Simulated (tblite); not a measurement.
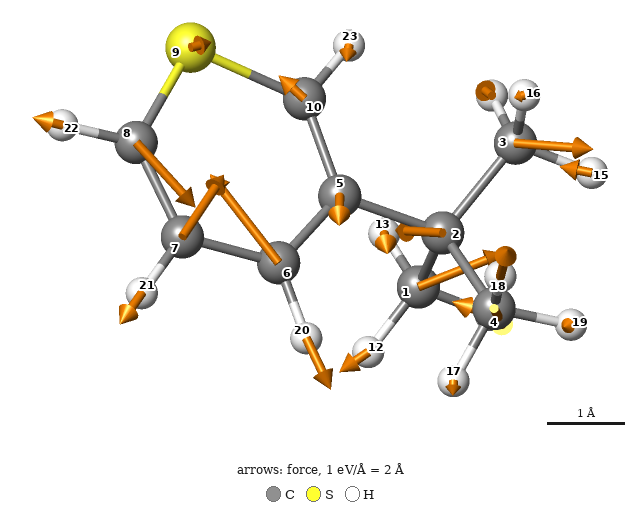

Starting geometry of C$_{9}$H$_{13}$S (charge +1) with the computed forces as orange arrows. A ball-and-stick model, seen at a tilt.

Method: GFN2-xTB geometry optimisation, gas phase in tblite 0.8.0. 

> Is this structure relaxed? If not, where do the atoms go?

It isn't relaxed: the largest force vector, on a C atom, is 0.73 eV/Å. The final displacements follow the starting forces only in part (cosine between the two patterns 0.34). The energy falls by 2.58 kJ/mol in 28 geometry steps. An H atom moves most after the best rigid fit: 0.037 Å. Largest moves by element: H 0.037 Å, S 0.016 Å, C 0.012 Å. Near-neighbour distances that change, for instance: C–H 1.072 → 1.087 Å, C–C 1.550 → 1.539 Å, C–H 1.096 → 1.086 Å, C–C 1.382 → 1.373 Å.

Cost: the GFN2-xTB geometry optimisation behind this (23 atoms in its input) needed 0.24 s (wall time) on one thread of Arm Neoverse V1, with a peak memory of 0.18 GiB. The host was shared with other jobs.
